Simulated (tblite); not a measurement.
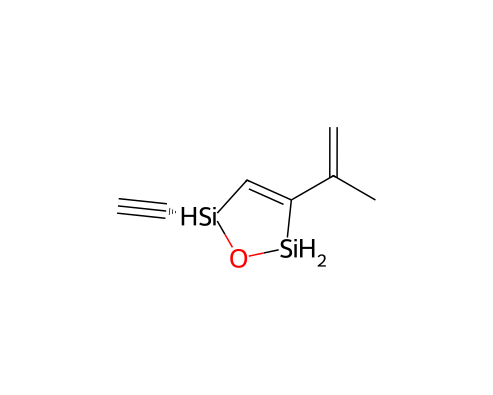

Figure made from data computed with tblite.

Q: Write the SMILES.

A: C#C[Si@@H]1C=C(C(=C)C)[SiH2]O1

Q: What is the molecular formula?

A: C7H10OSi2.

Q: An optimisation with GFN2-xTB gave a structure of which point group?

A: C1.

The GFN2-xTB harmonic vibrations run behind this (20 atoms in its input) took 1.9 s on one thread of Arm Neoverse N1, with a peak memory of 0.18 GiB. The host was shared, so the time is rough.
